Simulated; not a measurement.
# The band structure of 1T-ZnCl₂ monolayer

1T-ZnCl₂ monolayer; a = 3.557 Å in the plane. These bands were computed with PBE (a plane-wave cutoff of 420 eV and 18 × 18 × 1 k-points). Zero is the top of the valence band.

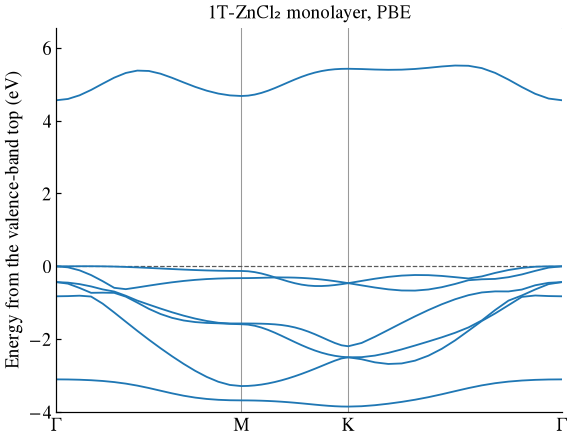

## Read from the plot

1. Where on the path is the highest filled state?
2. Where does the lowest empty state lie?
3. Is the gap on this path direct, and how large is it?

## Answers

1. Between Γ and M (about 19 % of the way from Γ).
2. At Γ.
3. It is indirect, but only by 3 meV: 4.56 eV.

PBE as a rule gives too small a gap, so the measured one is probably larger.

Run time: 14 s on 2 threads of Arm Neoverse V1, shared host (SCF, bands and DOS, PBE-D3(BJ), ZnCl2, 3 atoms, k-mesh 18×18×1, cutoff 420 eV).
